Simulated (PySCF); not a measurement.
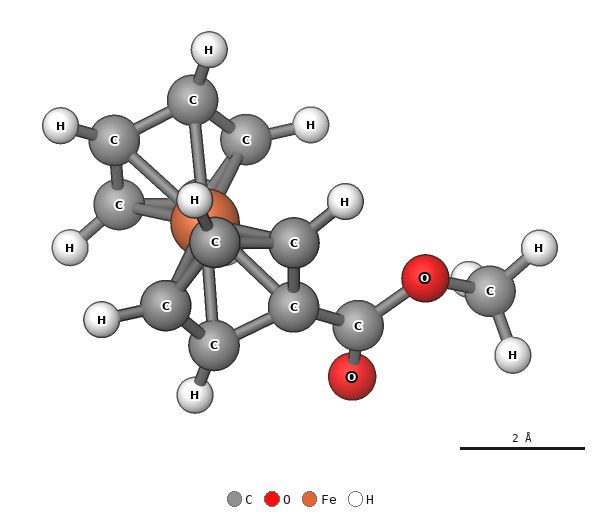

Figure 1. The structure as given in the input (ball-and-stick view, seen at a tilt). Sticks mark near contacts.

NMR shielding calculation, with input and output: C₁₂H₁₂FeO₂

System: C₁₂H₁₂FeO₂.
Method: GIAO PBE0/pcSseg-1 NMR shielding, non-relativistic, gas phase (PySCF 2.14.0).

The geometry comes from this level: PBE0-D3(BJ)/def2-SVP. Figures and captions count atoms from 1; the log counts them from 0 in places.

Input
```
{"job": {"kind": "nmr", "xc": "PBE0", "basis": "pcSseg-1", "pop": false}, "charge": 0, "multiplicity": 1}
C      3.334819    -1.926161    -1.238126
O      2.624585    -0.889054    -0.589927
C      1.711015    -1.287269     0.308204
O      1.501804    -2.446753     0.567491
C      1.001938    -0.148380     0.909870
C      1.122031     1.237300     0.568453
C      0.134791     1.946224     1.303977
C     -0.593966     1.008605     2.095906
C     -0.063938    -0.286365     1.854265
Fe    -0.724832     0.518073     0.108411
C     -2.505363     1.113172    -0.699701
C     -1.441125     1.324371    -1.624112
C     -0.817906     0.067572    -1.873036
C     -1.496718    -0.922076    -1.101468
C     -2.540195    -0.275476    -0.378970
H      2.649107    -2.593361    -1.781858
H      4.024031    -1.438778    -1.937738
H      3.896517    -2.532513    -0.511991
H      1.826904     1.650549    -0.149425
H     -0.051533     3.017904     1.254238
H     -1.431044     1.242541     2.751668
H     -0.404260    -1.230140     2.275192
H     -3.160026     1.881967    -0.292195
H     -1.138191     2.282704    -2.043140
H      0.053180    -0.101685    -2.504521
H     -1.228520    -1.975957    -1.036205
H     -3.221816    -0.752755     0.323388
```

The first line tells a small driver script what to run in PySCF; the rest is the geometry in Å.

Output
```
coarse grid: 109640 points
cycle   1  E = -1863.8620201767  dE =  1.539e+01  |g| = 7.116e+00  |ddm| = 7.178e+00
cycle   2  E = -1724.4575745387  dE =  1.394e+02  |g| = 3.018e+01  |ddm| = 4.744e+01
cycle   3  E = -1831.3403728396  dE = -1.069e+02  |g| = 1.915e+01  |ddm| = 2.603e+01
cycle   4  E = -1847.4162815605  dE = -1.608e+01  |g| = 1.457e+01  |ddm| = 1.000e+01
cycle   5  E = -1855.7708055120  dE = -8.355e+00  |g| = 1.198e+01  |ddm| = 8.164e+00
cycle   6  E = -1859.1646655683  dE = -3.394e+00  |g| = 1.035e+01  |ddm| = 5.889e+00
cycle   7  E = -1866.5791524640  dE = -7.414e+00  |g| = 8.818e+00  |ddm| = 4.434e+00
cycle   8  E = -1869.9494344601  dE = -3.370e+00  |g| = 7.406e+00  |ddm| = 2.485e+00
cycle   9  E = -1871.8384963454  dE = -1.889e+00  |g| = 6.561e+00  |ddm| = 1.343e+00
cycle  10  E = -1852.2426444566  dE =  1.960e+01  |g| = 1.017e+01  |ddm| = 1.761e+01
cycle  11  E = -1875.4927482279  dE = -2.325e+01  |g| = 3.651e+00  |ddm| = 1.745e+01
cycle  12  E = -1877.2440796010  dE = -1.751e+00  |g| = 1.165e+00  |ddm| = 3.225e+00
cycle  13  E = -1877.4722801234  dE = -2.282e-01  |g| = 6.652e-01  |ddm| = 1.988e+00
cycle  14  E = -1877.5625129104  dE = -9.023e-02  |g| = 1.689e-01  |ddm| = 6.916e-01
cycle  15  E = -1877.5657472357  dE = -3.234e-03  |g| = 9.506e-02  |ddm| = 2.159e-01
cycle  16  E = -1877.5675540826  dE = -1.807e-03  |g| = 1.974e-02  |ddm| = 9.804e-02
cycle  17  E = -1877.5675950452  dE = -4.096e-05  |g| = 1.292e-02  |ddm| = 2.388e-02
cycle  18  E = -1877.5676265633  dE = -3.152e-05  |g| = 2.526e-03  |ddm| = 1.350e-02
cycle  19  E = -1877.5676274546  dE = -8.912e-07  |g| = 1.678e-03  |ddm| = 3.391e-03
final grid: 234632 points
cycle  20  E = -1877.5676936295  dE =  1.884e-06  |g| = 4.130e-03  |ddm| = 6.090e-03
cycle  21  E = -1877.5676533049  dE =  4.032e-05  |g| = 1.864e-02  |ddm| = 1.246e-02
cycle  22  E = -1877.5676930325  dE = -3.973e-05  |g| = 4.881e-03  |ddm| = 1.027e-02
cycle  23  E = -1877.5676963639  dE = -3.331e-06  |g| = 3.154e-04  |ddm| = 3.090e-03
cycle  24  E = -1877.5676963833  dE = -1.945e-08  |g| = 4.731e-05  |ddm| = 2.254e-04
cycle  25  E = -1877.5676963866  dE = -3.283e-09  |g| = 3.535e-05  |ddm| = 1.403e-04
cycle  26  E = -1877.5676963887  dE = -2.041e-09  |g| = 1.543e-05  |ddm| = 1.504e-04
cycle  27  E = -1877.5676963889  dE = -2.883e-10  |g| = 7.448e-06  |ddm| = 5.441e-05
```

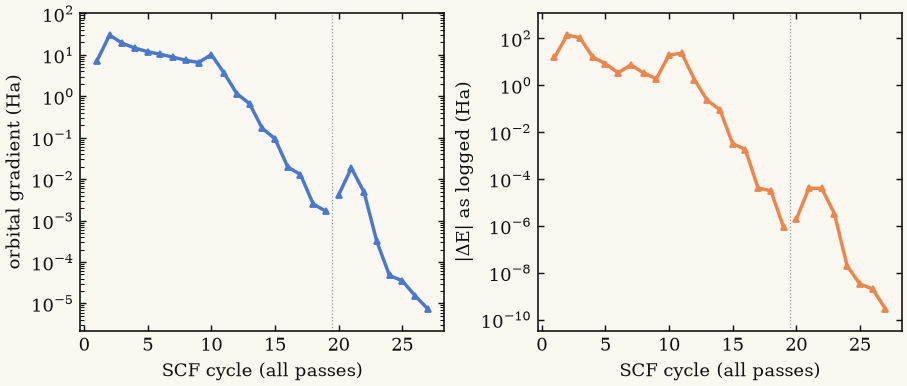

Figure 2. Convergence of the self-consistent field: orbital gradient and size of the energy change against the SCF cycle. The dotted line marks the change from a coarse to the final integration grid. The first 19 cycles use a coarse grid, the final grid takes over at cycle 20, and the field converges after 27 cycles in all.

```
converged SCF energy = -1877.5676963889

GIAO shielding tensors (ppm)
atom      isotropic    diamagn.    paramagn.     s11        s22        s33       span
  0 C      132.635     239.969    -107.334    103.062    118.007    176.835     73.774
  1 O      155.183     403.967    -248.784    -24.330    235.718    254.161    278.491
  2 C        9.039     252.299    -243.260    -88.062     42.404     72.775    160.837
  3 O      -82.782     404.931    -487.713   -351.020   -214.835    317.508    668.528
  4 C      111.565     255.115    -143.550     71.290    113.205    150.200     78.910
  5 C      109.749     247.983    -138.233     55.438    107.909    165.901    110.463
  6 C      108.952     256.486    -147.534     52.792    107.694    166.369    113.577
  7 C      108.868     256.725    -147.857     51.646    107.062    167.896    116.250
  8 C      107.782     248.494    -140.712     48.045    108.817    166.484    118.439
  9 Fe   -4905.662    2050.636   -6956.298  -8060.444  -7642.170    985.628   9046.072
 10 C      114.421     258.052    -143.631     56.862    115.071    171.330    114.467
 11 C      110.769     254.613    -143.844     52.560    111.549    168.197    115.637
 12 C      111.200     249.984    -138.784     54.524    109.494    169.582    115.058
 13 C      108.688     250.160    -141.472     53.700    102.799    169.565    115.865
 14 C      110.253     255.135    -144.882     52.029    110.669    168.061    116.032
 15 H       27.372      28.561      -1.189     23.319     25.769     33.029      9.710
 16 H       27.658      26.821       0.837     23.455     25.979     33.539     10.084
 17 H       27.435      25.363       2.071     23.270     24.683     34.351     11.081
 18 H       26.959      34.350      -7.390     22.869     27.012     30.997      8.128
 19 H       27.490      33.262      -5.772     23.778     25.981     32.712      8.934
 20 H       27.441      33.255      -5.814     23.810     25.882     32.631      8.821
 21 H       26.651      34.056      -7.404     22.895     26.250     30.809      7.914
 22 H       27.893      33.094      -5.201     24.338     26.069     33.272      8.935
 23 H       27.506      33.103      -5.597     24.156     25.941     32.421      8.265
 24 H       27.608      33.817      -6.210     24.571     26.505     31.747      7.176
 25 H       27.622      33.533      -5.911     24.505     26.881     31.480      6.975
 26 H       27.410      33.096      -5.686     24.108     25.787     32.335      8.227
```

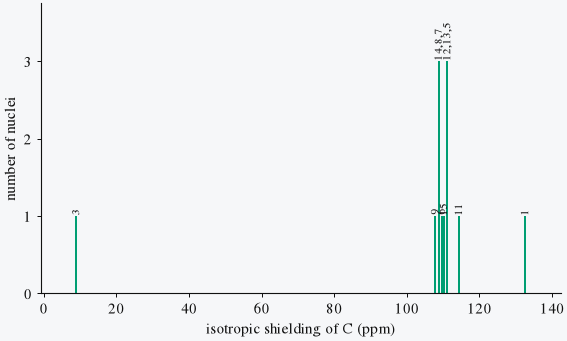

Figure 3. Isotropic shieldings of the carbon nuclei in this fixed geometry, labelled by atom number; shielding grows to the right, so chemical shift grows to the left. The least shielded is C3 (9.0 ppm), the most shielded C1 (132.6 ppm).

Results in brief

| quantity | value |
| --- | --- |
| outcome | converged |
| total energy | −1877.567696 hartree |
| HOMO | −6.17 eV |
| LUMO | −0.59 eV |
| dipole moment | 2.05 D |
| isotropic shielding, C | 9.0 to 132.6 ppm |
| isotropic shielding, O | −82.8 to 155.2 ppm |
| isotropic shielding, Fe | −4905.7 ppm |
| isotropic shielding, H | 26.7 to 27.9 ppm |
| hardware | 8 threads of AMD EPYC (Zen 4), 64 GiB of memory available, shared host |
| wall time | 1.8 min (CPU time 6.3 min) |
| peak memory | 6 GiB |
